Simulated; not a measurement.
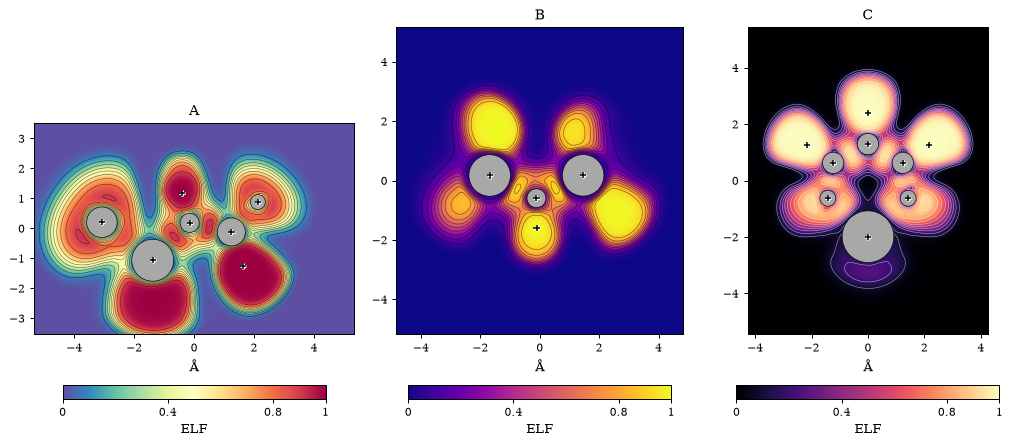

The ELF of 3 systems, each on a plane through atoms (crosses mark nuclei in the plane; grey discs cover the cores).

The calculation used isolated molecule in a Gaussian basis; Kohn-Sham density functional theory, functional PBE0.

System 1: C₄H₇GaO₂, the plane of atoms O6, C2 and H12. Geometry: r2SCAN-D4/def2-SVP.

```yaml
atoms:
  - { symbol: C, position_ang: [1.8189, -1.1460, -0.1595] }
  - { symbol: C, position_ang: [1.1425, 2.5691, -1.5450] }
  - { symbol: C, position_ang: [0.2492, 2.9645, -0.5390] }
  - { symbol: C, position_ang: [-0.5797, 2.0677, 0.1501] }
  - { symbol: Ga, position_ang: [0.4787, -0.2336, -1.2520] }
  - { symbol: O, position_ang: [1.3467, 1.3884, -1.9635] }
  - { symbol: O, position_ang: [-0.6408, 0.8097, -0.0074] }
  - { symbol: H, position_ang: [2.2977, -0.4341, 0.5313] }
  - { symbol: H, position_ang: [2.6041, -1.5968, -0.7868] }
  - { symbol: H, position_ang: [1.3634, -1.9510, 0.4384] }
  - { symbol: H, position_ang: [-0.4714, -0.7532, -2.3711] }
  - { symbol: H, position_ang: [1.7402, 3.3594, -2.0407] }
  - { symbol: H, position_ang: [0.1848, 4.0255, -0.2906] }
  - { symbol: H, position_ang: [-1.2636, 2.4850, 0.9153] }
```

System 2: H₁₀N₂OSi₃ (SMILES N[SiH2]O[SiH2]N[SiH3]), the plane of atoms Si5, N2 and Si6. Geometry: PBE-D3(BJ)/def2-SVP.

```xyz
16

N    -1.0806   -1.4275    1.0707
N     0.7975    1.6165    2.2200
O    -1.8926    0.7630    2.7678
Si   -1.9939   -0.8900    2.4411
Si   -0.9126    1.9895    2.1818
Si    1.7537    0.8225    0.9855
H    -1.3577   -1.2223    0.1093
H    -0.0851   -1.6487    1.1379
H    -3.4431   -1.1767    2.1883
H    -1.4643   -1.6322    3.6319
H    -1.1577    3.1731    3.0666
H    -1.2489    2.2741    0.7461
H     1.2553    1.7386    3.1300
H     1.0203    0.9593   -0.3176
H     3.1137    1.4602    0.8819
H     1.9877   -0.6504    1.2426
```

System 3: BClFH₂NSi (SMILES FBN[Si]Cl), the molecular plane. Geometry: r2SCAN-D4/def2-SVP.

```xyz
7

B    -2.5893    1.0458   -1.6762
Cl    1.0022   -1.1931   -0.7442
F    -2.9834    2.1986   -1.1399
N    -1.3696    0.4531   -1.2413
Si   -0.7723   -1.0627   -1.8914
H    -3.2728    0.5231   -2.5218
H    -0.8447    0.9560   -0.5207
```

**Which map belongs to which system?**

Panel A is system 3, BClFH₂NSi: the plane holds B, Cl, F, N, Si and H. B–F (1.33 Å): the ELF peaks at about 0.85 between the atoms (a shared but strongly polarised pair). Panel B is system 2, H₁₀N₂OSi₃: the plane holds N, Si and H. Si–N (1.75 Å): the ELF peaks at about 0.90 between the atoms, as expected for a polar covalent bond. Panel C is system 1, C₄H₇GaO₂: the plane holds C, Ga, O and H. C–O (1.27 Å): the ELF peaks at about 0.90 between the atoms: a short, strongly polar bond.

Time and hardware: 3 timed runs behind this (inputs of 7 to 16 atoms) needed 6.6 to 11 s of wall time each, on 1 to 4 threads of Arm Neoverse V1 or Arm Neoverse V2. Launch command of the longest: `dft run input.yaml --threads 1 --pin off --max-ram 2610MiB --events-out events.jsonl --progress --plain --runs-dir runs`. The hosts were shared with other jobs. The program was a development build.
